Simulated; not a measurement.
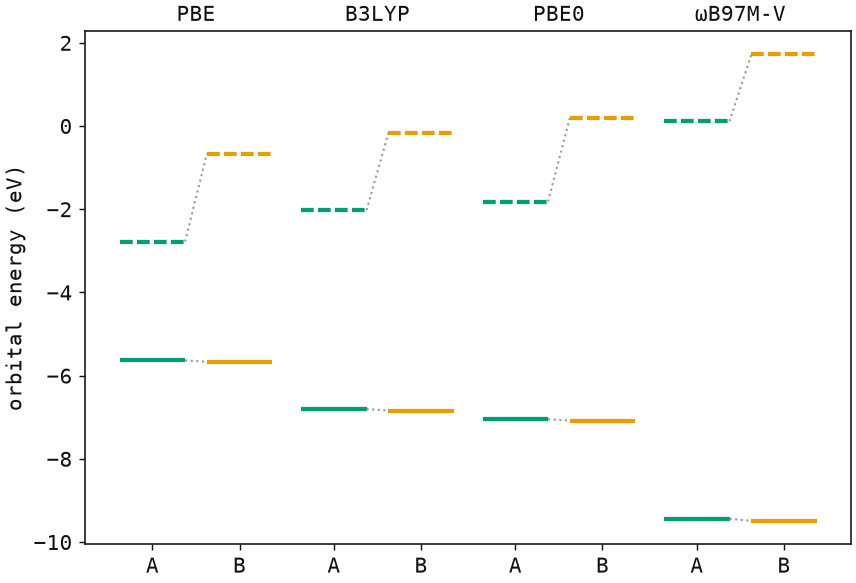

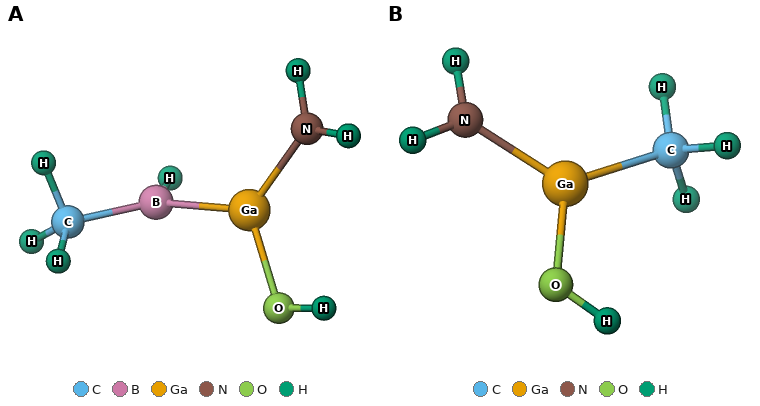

One change: A, CH₇BGaNO (SMILES C[BH][Ga]([NH2])[OH]), becomes B, CH₆GaNO (SMILES [CH3][Ga]([NH2])[OH]). CH₄B (bound through B) on Ga is replaced by CH₃. HOMO (solid) and LUMO (dashed) computed in def2-TZVPP at PBE0-D4/def2-TZVP geometries, both minima by their frequencies, gas phase. Empty levels above zero depend strongly on the basis.

What does the change do to HOMO and LUMO?

Answer. PBE: the HOMO falls by 0.03 eV, the LUMO rises by 2.12 eV, and the separation goes from 2.86 to 5.00 eV. B3LYP: the HOMO falls by 0.04 eV, the LUMO rises by 1.85 eV, and the separation goes from 4.78 to 6.67 eV. PBE0: the HOMO falls by 0.03 eV, the LUMO rises by 2.01 eV, and the separation goes from 5.23 to 7.27 eV. ωB97M-V: the HOMO falls by 0.05 eV, the LUMO rises by 1.61 eV, and the separation goes from 9.55 to 11.21 eV.

Do the functionals agree on the effect?

Answer. They agree on the direction for both levels; the HOMO shift lies between −0.05 and −0.03 eV and the LUMO shift between 1.61 and 2.12 eV, while the separations themselves differ by up to 6.7 eV between functionals.

Known limits of this run: one conformer of each flexible molecule.
